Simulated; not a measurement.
```sh
dft run in.yaml --threads 2 --pin off --events-out ev --progress --plain --max-ram 4352MiB
```

```yaml
crystal:
  periodic: [false, false, false]
  atoms:
    - {symbol: C, position_ang: [-0.330076, 0.369060, -0.252562]}
    - {symbol: C, position_ang: [0.510050, -0.570288, 0.390278]}
    - {symbol: Se, position_ang: [1.473298, -1.647303, 1.127320]}
    - {symbol: H, position_ang: [-1.179343, -0.149072, -0.718833]}
    - {symbol: H, position_ang: [0.235046, 0.904393, -1.027918]}
    - {symbol: H, position_ang: [-0.708974, 1.093212, 0.481715]}
basis:
  gaussian: {orbitals: def2-TZVPP}
total_charge: 1
hamiltonian: {xc: {name: B3LYP}, dispersion: d4}
```

Work out the structure from the coordinates.

Formula C2H3Se(+). As SMILES it reads `C[C+]=[Se]`. It has no ring. Coordination: 1 C tetrahedral; 1 C linear.

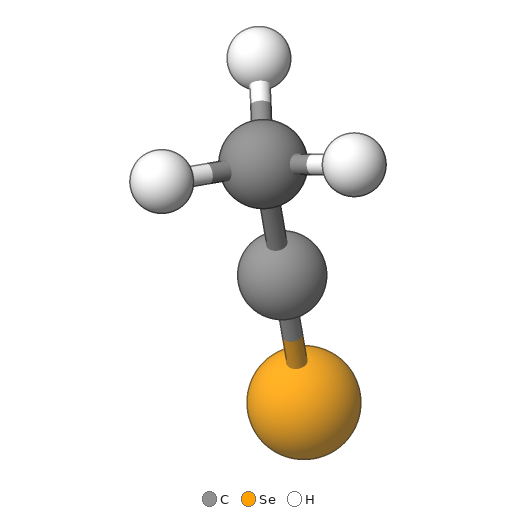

The B3LYP-D4/def2-TZVPP run behind this (6 atoms in its input) took 2.1 s (wall time) on 2 threads of Arm Neoverse V2. The host was shared, so the time is rough. The program was a development build.
